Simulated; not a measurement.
# Where Ca sits on Mg(0001)

Ca atoms on one face of a Mg(0001) slab of four planes, one for every four atoms of the outermost plane. The atoms were relaxed with PBE. Deeper planes are drawn paler.

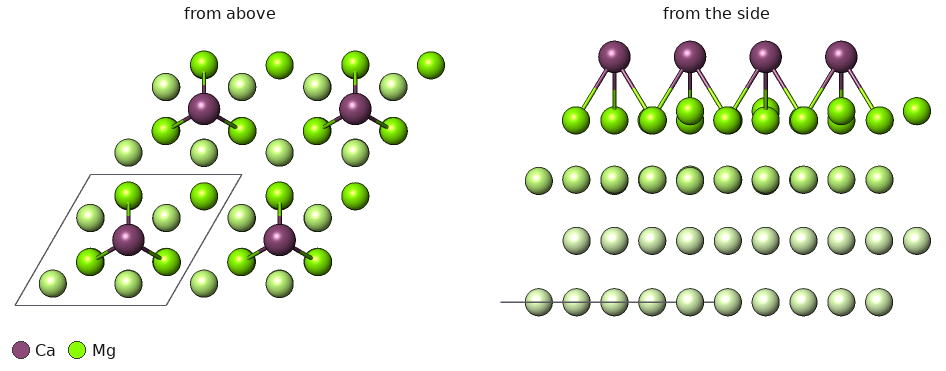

Each Ca sits in a hollow between three atoms, 2.60 Å above the outermost plane of Mg, with Ca–Mg distances of 3.29 Å. No atom of the second plane lies below it, which makes it the fcc hollow. Whether another site would be lower in energy isn't told by this run.

Cost of the run (relaxation of atoms and DOS, PBE, CaMg16, 17 atoms, k-mesh 6×6×1, cutoff 420 eV): 1.8 min of wall time on 2 threads of Arm Neoverse V2, shared host.
